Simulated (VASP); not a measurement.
# Where the states of TiTe₂ lie

TiTe₂ (space group P3̄m1, No. 164), a = 3.801 Å and c = 6.557 Å. Calculated in VASP with the r²SCAN-D4 functional (10 × 10 × 5 k-points). The cell was relaxed with r²SCAN-D4. Zero is the Fermi level.

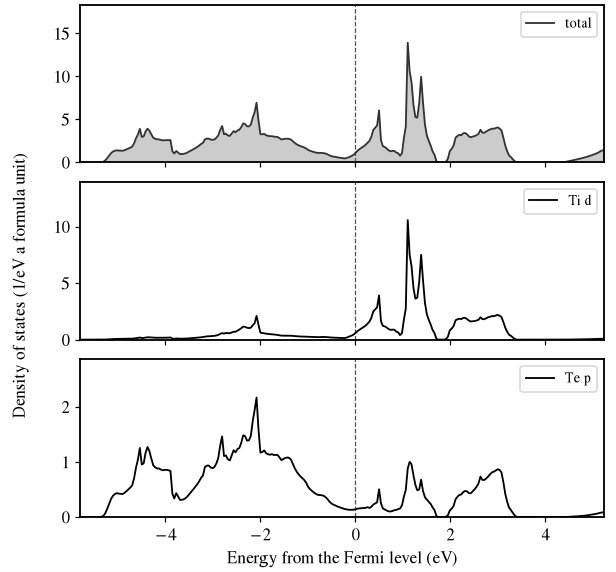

At the Fermi level there are 1.0 states per eV and formula unit; within 0.3 eV of it the states are mostly Ti d (about 55 %), then Te p (15 %). By $\gamma = \pi^2 k_B^2 N(E_F)/3$ this means an electronic heat capacity of 2.5 mJ/(mol K²) times the temperature, before electron–phonon coupling raises it. From about −5.3 eV up to zero the filled states follow one another without a break and hold 12 electrons a formula unit; taken together they are mainly Te p (about 35 %). The run's other 12 electrons a formula unit lie deeper. The curves by orbital and the shares of the total count only what lies inside spheres round the atoms; the rest lies between them. No spin–orbit coupling is included, which for Te changes the states noticeably.

Measured cost: 6 min on 1 MPI rank of Intel Xeon Platinum 8259CL at 2.50GHz (Skylake/Cascade Lake), shared host (VASP, SCF and DOS, r2SCAN+D4, TiTe2, 3 atoms, k-mesh 10×10×5, cutoff 400 eV).
